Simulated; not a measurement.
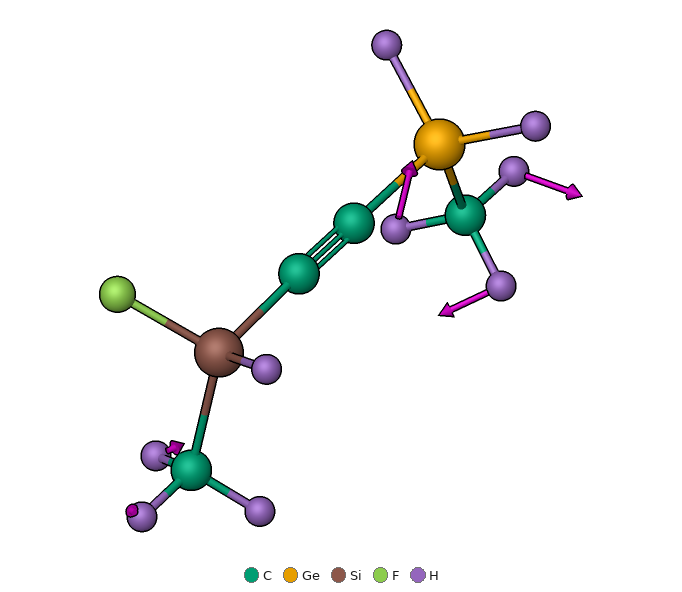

The arrows show one normal mode. Harmonic vibrations computed with RKS PBE0-D4/def2-TZVP at a stationary point of the same level.

Question: At what wavenumber does it lie?

Answer: 134 cm⁻¹; it is mode 5 of 42 counted from the lowest.

Cost: the PBE0-D4/def2-TZVP vibrational analysis behind this needed 5.2 min of wall time on one NVIDIA H100 GPU, with 3 threads (processor not recorded). Shared GPU; development build.
